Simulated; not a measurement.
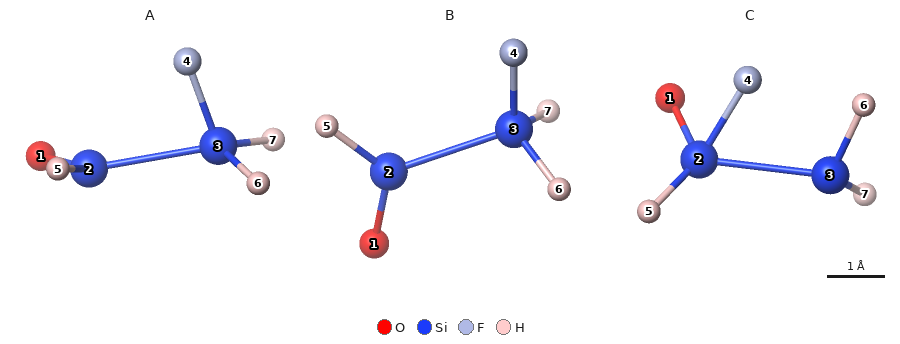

3 geometries from one relaxation of Si₂H₃OF, in shuffled order. Style: ball-and-stick. Shown at a tilt.

All numbers below come from RKS PBE-D4/def2-SVP. Settings: force threshold 0.03 eV/Å; at most 250 steps.

Question: Order the frames from highest to lowest energy.

Answer: C, A, B. They are steps 0, 12, 35, at +98.2 kcal/mol, +6.36 kcal/mol relative to the last. O1 moves most after the best rigid fit: 2.59 Å. Largest moves by element: O 2.59 Å, H 1.59 Å, F 1.43 Å, Si 0.87 Å. Among the contacts that change: Si2–F4 1.710 → 3.300 Å, Si3–F4 2.247 → 1.644 Å, O1–Si2 1.522 → 1.560 Å, Si2–H5 1.495 → 1.517 Å. New bonds form, among them: Si3–F4 (2.25 → 1.64 Å). Bonds break, among them: Si2–F4 (1.71 → 3.30 Å). After 31 accepted moves (35 points after the start) the energy has fallen by 98.2 kcal/mol. Largest force component: 6.5 eV/Å at the start, 0.02 eV/Å at the end. The line search rejected the trial steps at points 17, 21, 28, 29 of the run, counted from 0. The forces were under the threshold at step 30 (counted from 0), but the run went on from there. Cost: 43 s on 2 threads of Arm Neoverse V1 (shared host).
